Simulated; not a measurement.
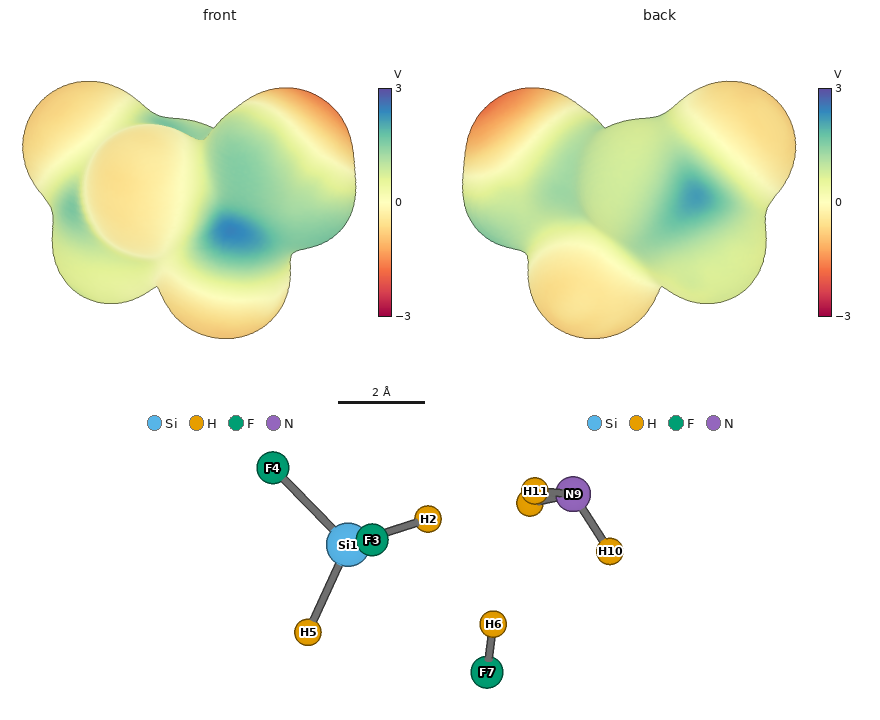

Figure 1: F2H2Si···HF···NH3. The molecular electrostatic potential painted on the density surface at 0.002 e/bohr³, seen from the front and from behind; red is negative and blue positive. The bare structure is drawn below in the same view.

Not at a stationary point (largest force 1.4 eV/Å).

Method: RKS PBE-D4/cc-pVDZ.

```xyz
11

Si   -1.5240   -0.0736   -0.7447
H    -1.2356    0.7348    0.4258
F    -0.3437   -1.2480   -0.7975
F    -2.9508   -0.8596   -0.4750
H    -1.6132    0.6069   -2.0708
H     1.3245    0.2437   -0.6346
F     1.2192    1.0079   -1.1400
H     0.4199    0.3042    1.3135
N     1.2877   -0.1335    1.6514
H     2.0581    0.4587    1.3048
H     1.3578   -1.0413    1.1670
```

> Where is the surface potential most negative and most positive?

The most negative region (about −1.6 V, or −37 kcal/mol for a unit charge) lies over N9, the most positive (about +2.2 V, or +51 kcal/mol for a unit charge) over H6. N9 is a likely acceptor of a hydrogen bond.

Timing: the PBE-D4/cc-pVDZ relaxation behind this (11 atoms in its input) took 33 s of wall time on 2 threads of Arm Neoverse V1, with a peak memory of 0.14 GiB. The host was shared, and the program was a development build.
